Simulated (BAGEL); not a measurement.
**HF/STO-3G (density fitting with qzvpp-jkfit) run of C3H4Se (SMILES [Se]=C1CC1)**

What is the vertical singlet–triplet gap of C3H4Se at HF/STO-3G (density fitting with qzvpp-jkfit)? 

Program for the calculation: BAGEL 1.2.2.

6 further runs of the same task are left out: 6 that didn't finish.

## (1) Starting point

The species is C3H4Se (8 atoms), meant as a singlet with charge 0. As SMILES, `[Se]=C1CC1`. Geometry: relaxed at PBE0-D4/def2-TZVP.

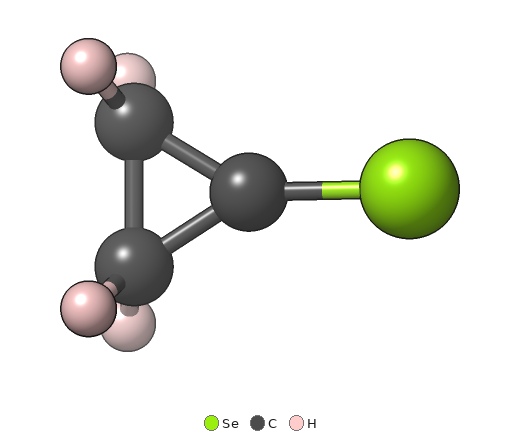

Viewed from a chosen angle; selenium green, carbon dark grey, hydrogen pink.

## (2) A single-point energy at HF/STO-3G (density fitting with qzvpp-jkfit)

Input file hf.json:

```json
{ "bagel": [

{
  "title": "molecule",
  "basis": "sto-3g",
  "df_basis": "qzvpp-jkfit",
  "angstrom": true,
  "geometry": [
    { "atom": "Se", "xyz": [      -2.384600,       0.894600,      -0.390100 ] },
    { "atom": "C", "xyz": [      -0.779200,       0.290300,      -0.133000 ] },
    { "atom": "C", "xyz": [       0.570700,       0.525100,       0.361100 ] },
    { "atom": "C", "xyz": [       0.168100,      -0.808700,      -0.260700 ] },
    { "atom": "H", "xyz": [       0.720000,       0.571300,       1.435600 ] },
    { "atom": "H", "xyz": [       1.214500,       1.188900,      -0.208100 ] },
    { "atom": "H", "xyz": [       0.538200,      -1.050900,      -1.252400 ] },
    { "atom": "H", "xyz": [       0.044500,      -1.667700,       0.391900 ] }
  ]
},

{ "title": "hf", "charge": 0 },

{ "title": "print", "file": "orbitals.molden", "orbitals": true }

]}
```

Launch:

```sh
$ BAGEL_NUM_THREADS=1 BAGEL hf.json > hf.out
```

Log:

```text
* using 1 threads per process

  ===============================================================
  ===============================================================

  *** Geometry ***

  { "atom" : "Se", "xyz" : [     -4.506241,      1.690549,     -0.737182 ] },
  { "atom" : "C", "xyz" : [     -1.472475,      0.548587,     -0.251334 ] },
  { "atom" : "C", "xyz" : [      1.078467,      0.992295,      0.682380 ] },
  { "atom" : "C", "xyz" : [      0.317663,     -1.528222,     -0.492652 ] },
  { "atom" : "H", "xyz" : [      1.360603,      1.079601,      2.712891 ] },
  { "atom" : "H", "xyz" : [      2.295072,      2.246695,     -0.393252 ] },
  { "atom" : "H", "xyz" : [      1.017051,     -1.985913,     -2.366693 ] },
  { "atom" : "H", "xyz" : [      0.084093,     -3.151496,      0.740584 ] },

  Number of auxiliary basis functions:      563

  Since a DF basis is specified, we compute 2- and 3-index integrals:
    o Being stored without compression. Storage requirement is 0.006 GB

  Number of basis functions:       37
  Number of electrons      :       56

    * METHOD: MOLECULE                             0.26

  *** RHF ***

  === Nuclear Repulsion ===
   215.5382727344

      * DIIS with orbital gradients will be used.

  === RHF iteration (sto-3g) ===
      0      -2487.88364898          0.01402665           0.04
      1      -2487.94866879          0.01128808           0.04
      2      -2488.00010875          0.00099225           0.04
      3      -2488.00097024          0.00019428           0.04
      4      -2488.00100638          0.00007703           0.04
      5      -2488.00101583          0.00002869           0.04
      6      -2488.00101706          0.00000505           0.04
      7      -2488.00101709          0.00000143           0.04
      8      -2488.00101709          0.00000020           0.04
      9      -2488.00101709          0.00000004           0.04
     10      -2488.00101709          0.00000001           0.04
    * SCF iteration converged.

    * Permanent dipole moment:
           (   -0.853481,     0.321210,    -0.136544) a.u.

    * METHOD: HF                                   0.53

    * METHOD: PRINT                                0.00

  ===============================================================
```

Run time: 0.93 s. Hardware: 1 thread of Arm Neoverse V1, shared host; peak memory 0.081 GiB.

## (3) The triplet at the same level

Input file input.json:

```json
{ "bagel": [

{
  "title": "molecule",
  "basis": "sto-3g",
  "df_basis": "qzvpp-jkfit",
  "angstrom": true,
  "geometry": [
    { "atom": "Se", "xyz": [   -2.384600,    0.894600,   -0.390100 ] },
    { "atom": "C", "xyz": [   -0.779200,    0.290300,   -0.133000 ] },
    { "atom": "C", "xyz": [    0.570700,    0.525100,    0.361100 ] },
    { "atom": "C", "xyz": [    0.168100,   -0.808700,   -0.260700 ] },
    { "atom": "H", "xyz": [    0.720000,    0.571300,    1.435600 ] },
    { "atom": "H", "xyz": [    1.214500,    1.188900,   -0.208100 ] },
    { "atom": "H", "xyz": [    0.538200,   -1.050900,   -1.252400 ] },
    { "atom": "H", "xyz": [    0.044500,   -1.667700,    0.391900 ] }
  ]
},
{
  "title": "uhf",
  "nopen": 2
},
{
  "title": "print",
  "file": "orbitals.molden",
  "orbitals": true
}

]}
```

Launch:

```sh
$ BAGEL_NUM_THREADS=1 BAGEL input.json > input.out
```

Log:

```text
* using 1 threads per process

  ===============================================================
  ===============================================================

  *** Geometry ***

  { "atom" : "Se", "xyz" : [     -4.506241,      1.690549,     -0.737182 ] },
  { "atom" : "C", "xyz" : [     -1.472475,      0.548587,     -0.251334 ] },
  { "atom" : "C", "xyz" : [      1.078467,      0.992295,      0.682380 ] },
  { "atom" : "C", "xyz" : [      0.317663,     -1.528222,     -0.492652 ] },
  { "atom" : "H", "xyz" : [      1.360603,      1.079601,      2.712891 ] },
  { "atom" : "H", "xyz" : [      2.295072,      2.246695,     -0.393252 ] },
  { "atom" : "H", "xyz" : [      1.017051,     -1.985913,     -2.366693 ] },
  { "atom" : "H", "xyz" : [      0.084093,     -3.151496,      0.740584 ] },

  Number of auxiliary basis functions:      563

  Since a DF basis is specified, we compute 2- and 3-index integrals:
    o Being stored without compression. Storage requirement is 0.006 GB

  Number of basis functions:       37
  Number of electrons      :       56

    * METHOD: MOLECULE                             0.25

  *** Open-shell HF ***

  === Nuclear Repulsion ===
   215.5382727344

      * DIIS with orbital gradients will be used.

  === UHF iteration (sto-3g) ===
      0      -2487.87438896          0.01833294           0.08
      1      -2487.95095850          0.00875593           0.08
      2      -2487.96983666          0.00369662           0.07
      3      -2487.97455216          0.00193017           0.07
      4      -2487.97719187          0.00040784           0.08
      5      -2487.97735907          0.00012600           0.08
      6      -2487.97741823          0.00004666           0.07
      7      -2487.97743741          0.00001852           0.07
      8      -2487.97744531          0.00000793           0.07
      9      -2487.97744680          0.00000509           0.08
     10      -2487.97744741          0.00000187           0.08
     11      -2487.97744746          0.00000034           0.07
     12      -2487.97744746          0.00000009           0.08
     13      -2487.97744746          0.00000004           0.07
     14      -2487.97744746          0.00000002           0.07
     15      -2487.97744746          0.00000001           0.07
    * SCF iteration converged.

    * S^2 (UHF) is 2.0116

    * Permanent dipole moment:
           (   -0.213100,     0.080135,    -0.033956) a.u.

    * METHOD: UHF                                  1.32

    * METHOD: PRINT                                0.00

  ===============================================================
```

Wall time 1.7 s (1 thread of Arm Neoverse V1, shared host); peak memory 0.081 GiB.

## (4) What came out

At HF/STO-3G (density fitting with qzvpp-jkfit):

```
                                        quantity           value
                           singlet: total energy  -2488.00102 Eh
                          singlet: dipole moment          2.34 D
                            singlet: HOMO energy        -6.19 eV
                            singlet: LUMO energy         4.49 eV
                          singlet: HOMO–LUMO gap        10.68 eV
                           triplet: total energy  -2487.97745 Eh
                          triplet: dipole moment          0.59 D
                                   triplet: ⟨S²⟩           2.012
vertical energy of the triplet above the singlet        0.641 eV
```

**Reading.** At this shape the triplet lies 0.64 eV (14.8 kcal/mol) above the singlet. In a minimal basis such a difference can be off by several eV, whatever the method.
